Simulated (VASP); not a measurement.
**Molecules on rock-salt SrO(001)**

Do small molecules bind whole or split on this face, and how strongly? Model: rock-salt SrO(001), 2 x 2, four layers.

Method: PBE with D3(BJ); plane waves and PAW (Sr_sv, O), in the first sound run; inputs show where later runs differ, in VASP 6.6.1.

### Step 1. The starting structure

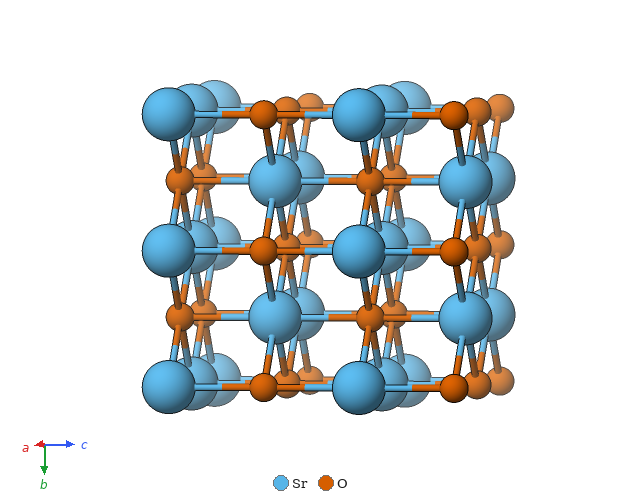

Start, viewed from the side, with the c axis across the page; strontium blue, oxygen orange. Some periodic images of atoms are drawn too.

The cell holds 32 atoms: 16 Sr and 16 O. Cell: a = 7.340 Å, b = 7.340 Å, c = 21.785 Å, α = 90.0°, β = 90.0°, γ = 90.0°. It derives from SrO. Vacuum lies along c.

### Step 2. Relax the state, PBE

State “clean”: the free atoms relax, with the lowest layers held.

Level: PBE with D3(BJ); plane waves and PAW (Sr_sv, O).

The input, INCAR:

```
SYSTEM = SrO
PREC = Normal
ENCUT = 400
EDIFF = 1E-05
NELM = 120
ISMEAR = 0
SIGMA = 0.05
LREAL = Auto
ALGO = Fast
GGA = PE
IVDW = 12
NBANDS = 152
LASPH = .TRUE.
LORBIT = 11
LWAVE = .FALSE.
LCHARG = .FALSE.
NCORE = 4
IBRION = 2
NSW = 90
ISIF = 2
EDIFFG = -0.04
POTIM = 0.4
MAXMIX = 40
IDIPOL = 3
LDIPOL = .TRUE.
DIPOL = 0.5 0.5 0.5
ISYM = 0
```

The input, POSCAR:

```
SrO
1.0
    7.3397683880      0.0000000000      0.0000000000
    0.0000000000      7.3397683880      0.0000000000
    0.0000000000      0.0000000000     21.7850000000
Sr O
16 16
Selective dynamics
Direct
    0.0000000000      0.0000000000      0.3213220110  F F F
    0.0000000000      0.0000000000      0.5595593300  T T T
    0.0000000000      0.5000000000      0.3213220110  F F F
    0.0000000000      0.5000000000      0.5595593300  T T T
    0.5000000000      0.0000000000      0.3213220110  F F F
    0.5000000000      0.0000000000      0.5595593300  T T T
    0.5000000000      0.5000000000      0.3213220110  F F F
    0.5000000000      0.5000000000      0.5595593300  T T T
    0.2500000000      0.2500000000      0.4404406700  F F F
    0.2500000000      0.2500000000      0.6786779890  T T T
    0.2500000000      0.7500000000      0.4404406700  F F F
    0.2500000000      0.7500000000      0.6786779890  T T T
    0.7500000000      0.2500000000      0.4404406700  F F F
    0.7500000000      0.2500000000      0.6786779890  T T T
    0.7500000000      0.7500000000      0.4404406700  F F F
    0.7500000000      0.7500000000      0.6786779890  T T T
    0.2500000000      0.2500000000      0.3213220110  F F F
    0.2500000000      0.2500000000      0.5595593300  T T T
    0.2500000000      0.7500000000      0.3213220110  F F F
    0.2500000000      0.7500000000      0.5595593300  T T T
    0.7500000000      0.2500000000      0.3213220110  F F F
    0.7500000000      0.2500000000      0.5595593300  T T T
    0.7500000000      0.7500000000      0.3213220110  F F F
    0.7500000000      0.7500000000      0.5595593300  T T T
    0.0000000000      0.0000000000      0.4404406700  F F F
    0.0000000000      0.0000000000      0.6786779890  T T T
    0.0000000000      0.5000000000      0.4404406700  F F F
    0.0000000000      0.5000000000      0.6786779890  T T T
    0.5000000000      0.0000000000      0.4404406700  F F F
    0.5000000000      0.0000000000      0.6786779890  T T T
    0.5000000000      0.5000000000      0.4404406700  F F F
    0.5000000000      0.5000000000      0.6786779890  T T T
```

The input, KPOINTS:

```
Automatic mesh
0
Monkhorst-Pack
2 2 1
0 0 0
```

PAW data sets: Sr_sv and O (PBE family, release 64).

Started as:

```console
mpirun -np 4 vasp_std
```

The program printed:

```text
[banner, memory and clock lines left out]
running    4 mpi-ranks, on    1 nodes
[...]
LDA part: xc-table for (Slater+PW92), standard interpolation
 POSCAR, INCAR and KPOINTS ok, starting setup
[...]
entering main loop
       N       E                     dE             d eps       ncg     rms          rms(c)
DAV:   1     0.211966271353E+04    0.21197E+04   -0.11023E+05   696   0.121E+03
DAV:   2     0.464861681581E+02   -0.20732E+04   -0.20138E+04   760   0.353E+02
DAV:   3    -0.216438967362E+03   -0.26293E+03   -0.26106E+03   768   0.111E+02
DAV:   4    -0.231825697023E+03   -0.15387E+02   -0.15348E+02   904   0.288E+01
[...]
RMM:  25    -0.189685771036E+03   -0.11919E-04   -0.14136E-04   643   0.169E-02    0.167E-02
RMM:  26    -0.189685783240E+03   -0.12205E-04   -0.66128E-05   594   0.132E-02    0.119E-02
RMM:  27    -0.189685792225E+03   -0.89844E-05   -0.41830E-05   552   0.108E-02
   1 F= -.19546504E+03 E0= -.19546504E+03  d E =-.195465E+03
[... from here on, the cycles between the ionic steps are left out ...]
   2 F= -.19549309E+03 E0= -.19549309E+03  d E =-.280479E-01
   3 F= -.19553059E+03 E0= -.19553059E+03  d E =-.655455E-01
   4 F= -.19553136E+03 E0= -.19553136E+03  d E =-.663232E-01
   5 F= -.19554288E+03 E0= -.19554288E+03  d E =-.115136E-01
[...]
WARNING in EDDRMM: call to ZHEGV failed, returncode =   6  3     99
[...]
WARNING in EDDRMM: call to ZHEGV failed, returncode =   6  3    124
   6 F= -.19554549E+03 E0= -.19554549E+03  d E =-.141213E-01
   7 F= -.19554554E+03 E0= -.19554554E+03  d E =-.141783E-01
   8 F= -.19554787E+03 E0= -.19554787E+03  d E =-.232705E-02
   9 F= -.19554826E+03 E0= -.19554826E+03  d E =-.272133E-02
  10 F= -.19555027E+03 E0= -.19555027E+03  d E =-.200130E-02
  11 F= -.19555418E+03 E0= -.19555418E+03  d E =-.591202E-02
  12 F= -.19555269E+03 E0= -.19555269E+03  d E =-.442610E-02
[...]
WARNING in EDDRMM: call to ZHEGV failed, returncode =   6  3     84
  13 F= -.19555513E+03 E0= -.19555513E+03  d E =-.686138E-02
  14 F= -.19555602E+03 E0= -.19555602E+03  d E =-.892877E-03
 trial-energy change:   -0.000893  1 .order   -0.000967   -0.002235    0.000302
 step:   2.2581(harm=  2.3132)  dis= 0.00001  next Energy=  -195.556040 (dE=-0.914E-03)
 reached required accuracy - stopping structural energy minimisation
```

The job ended after 7.1 min (4 MPI ranks of Intel Xeon Platinum 8488C (Sapphire Rapids), shared host; peak memory 0.95 GiB).

Lines that name or quote the potential files are left out of all logs, and their timing lines are given in words.

Parts of OUTCAR (step 2):

```text
 Edisp (eV)   -5.80789

 Edisp (eV)   -5.81034

  Total     -24.05382   -24.05376   -13.74572     0.00011    -0.00001    -0.00009
  in kB     -32.83767   -32.83759   -18.76532     0.00015    -0.00001    -0.00013
  external pressure =      -28.15 kB  Pullay stress =        0.00 kB

 POSITION                                       TOTAL-FORCE (eV/Angst)
 -----------------------------------------------------------------------------------
      0.00000      0.00000      7.00000        -0.000010      0.000014     -0.057856
      0.00000      7.33975     12.17862        -0.000014      0.000066     -0.004030
      0.00000      3.66988      7.00000        -0.000007     -0.000013     -0.057851
      0.00001      3.66990     12.17864        -0.000041     -0.000054     -0.004058
      3.66988      0.00000      7.00000         0.000009      0.000013     -0.057870
      3.66987      7.33975     12.17861         0.000059      0.000089     -0.003944
      3.66988      3.66988      7.00000         0.000005     -0.000010     -0.057865
      3.66987      3.66988     12.17863         0.000075     -0.000007     -0.004082
      1.83494      1.83494      9.59500        -0.000022     -0.000003     -0.074555
      1.83494      1.83494     14.73369        -0.000000     -0.000005     -0.016721
      1.83494      5.50483      9.59500        -0.000008     -0.000013     -0.074631
      1.83496      5.50484     14.73380        -0.000154     -0.000077     -0.017243
      5.50483      1.83494      9.59500         0.000014      0.000006     -0.074559
      5.50483      1.83494     14.73370        -0.000045     -0.000037     -0.016828
[...]
-----------------------------------------------------------------------------------
    total drift:                                0.000016     -0.000033     -0.066067

  FREE ENERGIE OF THE ION-ELECTRON SYSTEM (eV)
  ---------------------------------------------------
  free  energy   TOTEN  =      -195.5560187515 eV

  energy  without entropy=     -195.5560187515  energy(sigma->0) =     -195.55601875

 reached required accuracy - stopping structural energy minimisation

[... 3 further parts left out ...]
[key lines of the parts left out:]
E-fermi :  -0.9011
```

This run gave:

* energy(sigma→0) of the program: -195.5560 eV
* ionic steps: 14

### Step 3. Potential of the state, PBE

State “clean”: a tighter run that also writes the potential.

Level: PBE with D3(BJ); plane waves and PAW (Sr_sv, O).

The input, INCAR:

```
SYSTEM = SrO
PREC = Normal
ENCUT = 400
EDIFF = 1E-06
NELM = 120
ISMEAR = 0
SIGMA = 0.05
LREAL = Auto
ALGO = Fast
GGA = PE
IVDW = 12
NBANDS = 152
LASPH = .TRUE.
LORBIT = 11
LWAVE = .FALSE.
LCHARG = .TRUE.
NCORE = 4
IDIPOL = 3
LDIPOL = .TRUE.
DIPOL = 0.5 0.5 0.499
LVHAR = .TRUE.
LVACPOTAV = .TRUE.
NEDOS = 1500
```

The input, POSCAR:

```
SrO
1.0
    7.3397683880      0.0000000000      0.0000000000
    0.0000000000      7.3397683880      0.0000000000
    0.0000000000      0.0000000000     21.7850000000
Sr O
16 16
Selective dynamics
Direct
    0.0000000000      0.0000000000      0.3213220110  F F F
    0.0000001832      0.9999974497      0.5590371285  T T T
    0.0000000000      0.5000000000      0.3213220110  F F F
    0.0000007718      0.5000017818      0.5590376504  T T T
    0.5000000000      0.0000000000      0.3213220110  F F F
    0.4999983699      0.9999969310      0.5590366861  T T T
    0.5000000000      0.5000000000      0.3213220110  F F F
    0.4999979845      0.4999998825      0.5590373670  T T T
    0.2500000000      0.2500000000      0.4404406700  F F F
    0.2500002287      0.2500000457      0.6763226758  T T T
    0.2500000000      0.7500000000      0.4404406700  F F F
    0.2500030733      0.7500017013      0.6763277504  T T T
    0.7500000000      0.2500000000      0.4404406700  F F F
    0.7500010199      0.2500003107      0.6763232918  T T T
    0.7500000000      0.7500000000      0.4404406700  F F F
    0.7499996809      0.7500000719      0.6763237374  T T T
    0.2500000000      0.2500000000      0.3213220110  F F F
    0.2499999486      0.2499985733      0.5601185766  T T T
    0.2500000000      0.7500000000      0.3213220110  F F F
    0.2500001473      0.7499996548      0.5601181705  T T T
    0.7500000000      0.2500000000      0.3213220110  F F F
    0.7500001671      0.2499990982      0.5601171864  T T T
    0.7500000000      0.7500000000      0.3213220110  F F F
    0.7499984958      0.7499995457      0.5601186951  T T T
    0.0000000000      0.0000000000      0.4404406700  F F F
    0.9999993208      0.9999977157      0.6737321394  T T T
    0.0000000000      0.5000000000      0.4404406700  F F F
    0.9999991462      0.4999998668      0.6737322022  T T T
    0.5000000000      0.0000000000      0.4404406700  F F F
    0.4999998163      0.9999990059      0.6737317919  T T T
    0.5000000000      0.5000000000      0.4404406700  F F F
    0.4999987252      0.4999996835      0.6737319512  T T T
```

KPOINTS is that of step 2.

Started as:

```console
mpirun -np 4 vasp_std
```

The program printed:

```text
[... set-up lines as in an earlier step ...]
 entering main loop
       N       E                     dE             d eps       ncg     rms          rms(c)
DAV:   1     0.203999945601E+04    0.20400E+04   -0.11082E+05   360   0.120E+03
DAV:   2     0.302710501023E+02   -0.20097E+04   -0.19496E+04   384   0.349E+02
DAV:   3    -0.218671045062E+03   -0.24894E+03   -0.24745E+03   384   0.106E+02
DAV:   4    -0.232573825587E+03   -0.13903E+02   -0.13871E+02   488   0.271E+01
[...]
RMM:  26    -0.189745655186E+03   -0.98858E-05   -0.92395E-05   514   0.156E-02    0.419E-03
RMM:  27    -0.189745660516E+03   -0.53303E-05   -0.52786E-05   480   0.117E-02    0.327E-03
RMM:  28    -0.189745663686E+03   -0.31691E-05   -0.33275E-05   457   0.909E-03    0.498E-03
 num prob  num prob RMM:  29    -0.189745665665E+03   -0.19793E-05   -0.18773E-05   412   0.687E-03    0.432E-03
 num prob RMM:  30    -0.189745667072E+03   -0.14066E-05   -0.11420E-05   361   0.533E-03    0.455E-03
 num prob  num prob  num prob  num prob RMM:  31    -0.189745667798E+03   -0.72676E-06   -0.59404E-06   323   0.426E-03
 -----------------------------------------------------------------------------
|                                                                             |
|           W    W    AA    RRRRR   N    N  II  N    N   GGGG   !!!           |
|           W    W   A  A   R    R  NN   N  II  NN   N  G    G  !!!           |
|           W    W  A    A  R    R  N N  N  II  N N  N  G       !!!           |
|           W WW W  AAAAAA  RRRRR   N  N N  II  N  N N  G  GGG   !            |
|           WW  WW  A    A  R   R   N   NN  II  N   NN  G    G                |
|           W    W  A    A  R    R  N    N  II  N    N   GGGG   !!!           |
|                                                                             |
|     Did not find any points to average over, which means that no vacuum     |
|     field-free region was found. Please increase the size of  your cell     |
|     in the dimension of the dipole correction to obtain accurate            |
|     workfunction values.                                                    |
|                                                                             |
 -----------------------------------------------------------------------------

   1 F= -.19555601E+03 E0= -.19555601E+03  d E =-.503269E-11
```

It took 62 s on 4 MPI ranks; peak memory 0.86 GiB.

From OUTCAR (step 3):

```text
  LATTYP: Found a simple tetragonal cell.
 ALAT       =     7.3397683880
 C/A-ratio  =     2.9680773082

 Subroutine GETGRP returns: Found  8 space group operations
 (whereof  8 operations were pure point group operations)

The static configuration has the point symmetry C_4v.

 Found      1 irreducible k-points:

   k-points           NKPTS =      1   k-points in BZ     NKDIM =      1   number of bands    NBANDS=    152

   dimension x,y,z NGX =    36 NGY =   36 NGZ =  108
   dimension x,y,z NGXF=    72 NGYF=   72 NGZF=  216

   ENCUT  =  400.0 eV  29.40 Ry    5.42 a.u.  11.97 11.97 35.53*2*pi/ulx,y,z

   NELECT =     256.0000    total number of electrons

 dipolmoment           0.000000      0.000000     -0.069358 electrons x Angstroem

 E-fermi :  -0.9403

 k-point     1 :       0.2500    0.2500    0.0000
  band No.  band energies     occupation
    ...
    124      -1.4320      2.00000
    125      -1.4076      2.00000
    126      -1.3251      2.00000
    127      -1.2648      2.00000
    128      -1.1772      2.00000
    129       1.7076      0.00000
    130       1.9755      0.00000
    131       2.6972      0.00000
    132       2.9386      0.00000
    133       3.0898      0.00000
    ...

 Edisp (eV)   -5.81034

  Total     -24.38300   -24.38300   -14.12886     0.00000     0.00000     0.00000
  in kB     -33.28707   -33.28707   -19.28836     0.00000     0.00000     0.00000
  external pressure =      -28.62 kB  Pullay stress =        0.00 kB

 POSITION                                       TOTAL-FORCE (eV/Angst)
 -----------------------------------------------------------------------------------
      0.00000      0.00000      7.00000        -0.000000     -0.000000     -0.059248
      0.00000      7.33975     12.17862        -0.000000      0.000000     -0.011021
      0.00000      3.66988      7.00000        -0.000000     -0.000000     -0.059248
      0.00001      3.66990     12.17864        -0.000000      0.000000     -0.011021
      3.66988      0.00000      7.00000        -0.000000     -0.000000     -0.059248
      3.66987      7.33975     12.17861         0.000000      0.000000     -0.011021
      3.66988      3.66988      7.00000        -0.000000     -0.000000     -0.059248
      3.66987      3.66988     12.17863         0.000000      0.000000     -0.011021
      1.83494      1.83494      9.59500        -0.000000     -0.000000     -0.078642
      1.83494      1.83494     14.73369         0.000000      0.000000     -0.023854
      1.83494      5.50483      9.59500        -0.000000     -0.000000     -0.078642
      1.83496      5.50484     14.73380        -0.000000     -0.000000     -0.023854
      5.50483      1.83494      9.59500        -0.000000     -0.000000     -0.078642
      5.50483      1.83494     14.73370         0.000000      0.000000     -0.023854
      5.50483      5.50483      9.59500        -0.000000     -0.000000     -0.078642
      5.50482      5.50483     14.73371         0.000000     -0.000000     -0.023854
      1.83494      1.83494      7.00000        -0.000000     -0.000000      0.403509
      1.83494      1.83493     12.20218        -0.000000      0.000000      0.041763
      1.83494      5.50483      7.00000        -0.000000     -0.000000      0.403509
      1.83494      5.50482     12.20217         0.000000     -0.000000      0.041763
      5.50483      1.83494      7.00000        -0.000000     -0.000000      0.403509
      5.50483      1.83494     12.20215        -0.000000      0.000000      0.041763
      5.50483      5.50483      7.00000        -0.000000     -0.000000      0.403509
      5.50482      5.50482     12.20219        -0.000000      0.000000      0.041763
      0.00000      0.00000      9.59500        -0.000000     -0.000000     -0.271438
      7.33976      7.33975     14.67725        -0.000000     -0.000000     -0.001068
      0.00000      3.66988      9.59500        -0.000000     -0.000000     -0.271438
      7.33976      3.66988     14.67726         0.000000      0.000000     -0.001068
      3.66988      0.00000      9.59500        -0.000000     -0.000000     -0.271438
      3.66988      7.33976     14.67725        -0.000000     -0.000000     -0.001068
      3.66988      3.66988      9.59500        -0.000000     -0.000000     -0.271438
      3.66987      3.66988     14.67725        -0.000000      0.000000     -0.001068
 -----------------------------------------------------------------------------------
    total drift:                                0.031980      0.069399     -0.042799

  FREE ENERGIE OF THE ION-ELECTRON SYSTEM (eV)
  ---------------------------------------------------
  free  energy   TOTEN  =      -195.5560105605 eV

  energy  without entropy=     -195.5560105605  energy(sigma->0) =     -195.55601056

 vacuum level on the upper side and lower side of the slab         2.440         2.675

 total charge
# of ion       s       p       d       tot
------------------------------------------
    1        2.011   5.782   0.229   8.022
    2        2.016   5.806   0.256   8.078
    3        2.011   5.782   0.229   8.022
    4        2.016   5.806   0.256   8.078
    5        2.011   5.782   0.229   8.022
    6        2.016   5.806   0.256   8.078
    7        2.011   5.782   0.229   8.022
    8        2.016   5.806   0.256   8.078
    9        2.015   5.802   0.246   8.063
   10        2.012   5.782   0.236   8.030
   11        2.015   5.802   0.246   8.063
   12        2.012   5.782   0.236   8.030
   13        2.015   5.802   0.246   8.063
   14        2.012   5.782   0.236   8.030
   15        2.015   5.802   0.246   8.063
   16        2.012   5.782   0.236   8.030
   17        1.578   3.395   0.000   4.973
   18        1.577   3.428   0.000   5.006
   19        1.578   3.395   0.000   4.973
   20        1.577   3.428   0.000   5.006
   21        1.578   3.395   0.000   4.973
   22        1.577   3.428   0.000   5.006
   23        1.578   3.395   0.000   4.973
   24        1.577   3.428   0.000   5.006
   25        1.577   3.425   0.000   5.003
   26        1.579   3.403   0.000   4.981
   27        1.577   3.425   0.000   5.003
   28        1.579   3.403   0.000   4.981
   29        1.577   3.425   0.000   5.003
   30        1.579   3.403   0.000   4.981
   31        1.577   3.425   0.000   5.003
   32        1.579   3.403   0.000   4.981
--------------------------------------------------
tot         57.466 147.292   3.869 208.627

[... 1 part as in an earlier step ...]

[... 3 further parts left out ...]
```

This run gave:

| Property | Result |
| --- | --- |
| energy(sigma→0) of the program | -195.5560 eV |

[end of part 1 of 3]

[Lines on the potential files, build, host, timing and source positions are cut from VASP's logs without a mark.]

[Logs are printed without paths, hosts, clocks, repeated set-up lines and the standing remarks that a program may print on its own settings, such as how far it seeks lower states.]

[Hosts, paths, dates, database ids (printed as entryN), source tags and the programs' standing remarks are cut or masked in the printed files.]

[In band tables of VASP the shares of atoms and orbitals are scaled to a sum of 1 inside the atoms' spheres.]
